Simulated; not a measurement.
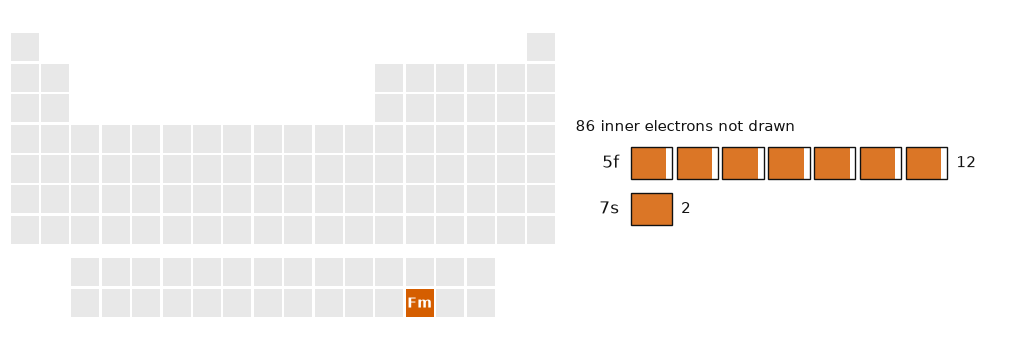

Left, the place of fermium in the periodic table; right, the outer shells as the input fills them: a box for each of the 2l + 1 orbitals, shaded by the share of the shell that is filled, with the electron count at the right.

## Fm: atomic calculation

- system: a free Fm atom in the configuration [Rn] 5f12 7s2 (high spin).
- method: non-relativistic Kohn-Sham, TPSS, spin-polarised, spherical densities, point nucleus (the in-house radial solver)

**Input file**
```
Z 100
configuration [Rn] 5f12 7s2
relativity non-relativistic
functional tpss,tpss
spin polarised
nucleus point
mesh_step 0.03
max_iterations 75
```

Energies in input and log are in hartree, lengths in bohr.

Hardware: 1 thread of Intel Xeon, 163 GiB of memory available, shared host.

Launched within a batch (the task file carries these settings):
```bash
python <driver script> task.json out
```

**The program's output**
```
1s      1   1.0000       -4391.81900961
2s      1   1.0000        -774.40490793
2p      1   3.0000        -751.20616729
3s      1   1.0000        -200.34784972
3p      1   3.0000        -188.81649124
3d      1   5.0000        -167.34543326
4s      1   1.0000         -52.59460287
4p      1   3.0000         -47.10455541
4d      1   5.0000         -36.85256809
4f      1   7.0000         -22.54198320
5s      1   1.0000         -11.41670171
5p      1   3.0000          -9.18081738
5d      1   5.0000          -5.21407038
5f      1   7.0000          -0.53967546
6s      1   1.0000          -1.46838828
6p      1   3.0000          -0.86633030
7s      1   1.0000          -0.12319026
1s      2   1.0000       -4391.81900162
2s      2   1.0000        -774.40428299
2p      2   3.0000        -751.20579887
3s      2   1.0000        -200.33341257
3p      2   3.0000        -188.80331191
3d      2   5.0000        -167.33572980
4s      2   1.0000         -52.59103100
4p      2   3.0000         -47.10017070
4d      2   5.0000         -36.84610617
4f      2   7.0000         -22.53026927
5s      2   1.0000         -11.37311270
5p      2   3.0000          -9.13507869
5d      2   5.0000          -5.16448245
5f      2   5.0000          -0.49174212
6s      2   1.0000          -1.44133316
6p      2   3.0000          -0.84591593
7s      2   1.0000          -0.12173009
Etot -31286.93731716405
Ekin 31281.132551776303
Encl -74256.23982276881
Eh 12187.312950640964
Exc -499.14299681250816
err 5.116864903142736e-06
it 12
```

**Outcome**

```
                       quantity                value
                        outcome            converged
                   total energy  −31286.9373 hartree
                 kinetic energy   31281.1326 hartree
        electron–nucleus energy  −74256.2398 hartree
                 Hartree energy   12187.3130 hartree
    exchange–correlation energy  −499.142997 hartree
radius at density 0.001 e/bohr³            5.48 bohr
                 SCF iterations                   12
```

**What is odd here**

A numerical setting was moved from its usual value: mesh step h = 0.03. The program ran to the end. Its total energy differs from that of the same run with the usual input (−31286.93721 hartree) by −0.00011 hartree, a small shift. Relativity is left out, which matters for an atom this heavy.

Of two timed runs behind this, the shorter took 0.07 s of wall time and the longer 0.22 s, on one thread of Intel Xeon 6975P-C. The machines were shared with other jobs.
